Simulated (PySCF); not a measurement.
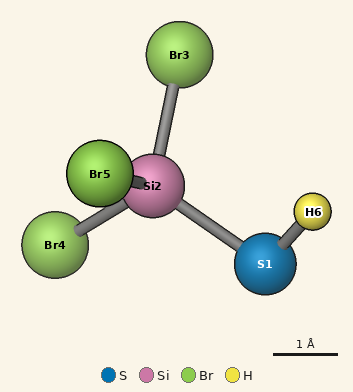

SiHSBr3, before the relaxation. A ball-and-stick model, seen at a tilt.

The start comes from GFN2-xTB.

Computed with PBE0-D3(BJ)/def2-SVP geometry optimisation, gas phase (PySCF).

```xyz
6

S     1.4433   -0.6955   -0.8546
Si   -0.4069   -0.0055   -0.0164
Br   -0.5000    2.2123    0.0278
Br   -2.0675   -0.7675   -1.2540
Br   -0.6845   -0.7161    2.0682
H     2.2218   -0.0236   -0.0142
```

### What does the optimiser find from here?

The energy falls by 2.54 kJ/mol in 3 geometry steps. Largest force component: 0.76 eV/Å at the start, 0.021 eV/Å at the end. The largest move after the best rigid fit is that of Br4, 0.056 Å. By element the largest moves are Br 0.056 Å, S 0.054 Å, H 0.054 Å, Si 0.018 Å. Near-neighbour distances that change, for instance: S1–Si2 2.145 → 2.119 Å, S1–H6 1.328 → 1.354 Å, Si2–Br3 2.220 → 2.212 Å. Among the angles between lasting bonds that change: S1–Si2–Br4 108.6° → 105.4°, Si2–S1–H6 95.5° → 93.4°. The run took roughly 50 core-seconds on a shared host.

Final geometry:

```xyz
6

S     1.3949   -0.6959   -0.8777
Si   -0.4041    0.0090   -0.0070
Br   -0.4935    2.2187    0.0358
Br   -2.0204   -0.7854   -1.2780
Br   -0.6473   -0.7040    2.0732
H     2.1767   -0.0383    0.0104
```

The end point in the same view:

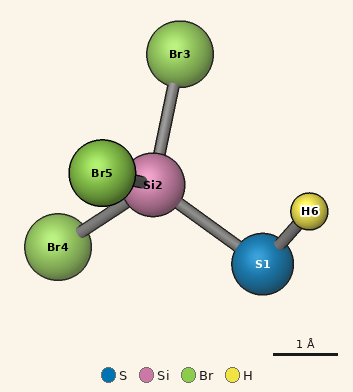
